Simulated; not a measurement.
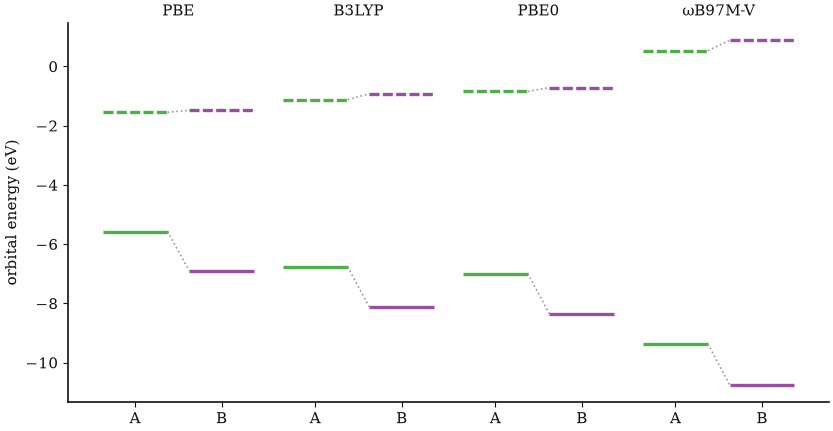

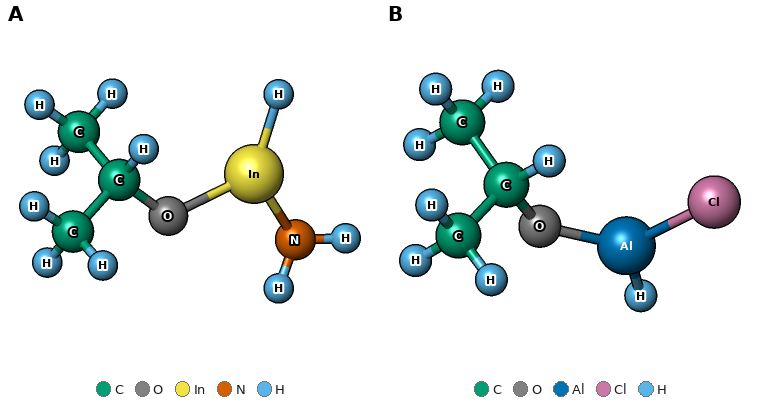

One change: A, C₃H₁₀InNO (SMILES CC(C)[O][InH][NH2]), becomes B, C₃H₈AlClO (SMILES CC(C)[O][AlH][Cl]). InNH₃ (bound through In) on O is replaced by AlHCl (bound through Al). HOMO (solid) and LUMO (dashed) computed in def2-TZVPP at PBE0-D4/def2-TZVP geometries, both minima by their frequencies, gas phase. Empty levels above zero depend strongly on the basis.

**What does the change do to HOMO and LUMO?**

PBE: the HOMO falls by 1.32 eV, the LUMO rises by 0.07 eV, and the separation goes from 4.03 to 5.41 eV. B3LYP: the HOMO falls by 1.36 eV, the LUMO rises by 0.20 eV, and the separation goes from 5.64 to 7.20 eV. PBE0: the HOMO falls by 1.36 eV, the LUMO rises by 0.13 eV, and the separation goes from 6.15 to 7.64 eV. ωB97M-V: the HOMO falls by 1.38 eV, the LUMO rises by 0.35 eV, and the separation goes from 9.90 to 11.63 eV.

**Do the functionals agree on the effect?**

They agree on the direction for both levels; the HOMO shift lies between −1.38 and −1.32 eV and the LUMO shift between 0.07 and 0.35 eV, while the separations themselves differ by up to 6.2 eV between functionals.

Known limits of this run: core potentials past krypton; spin-orbit coupling is left out, and with In it can shift these values; one conformer of each flexible molecule.
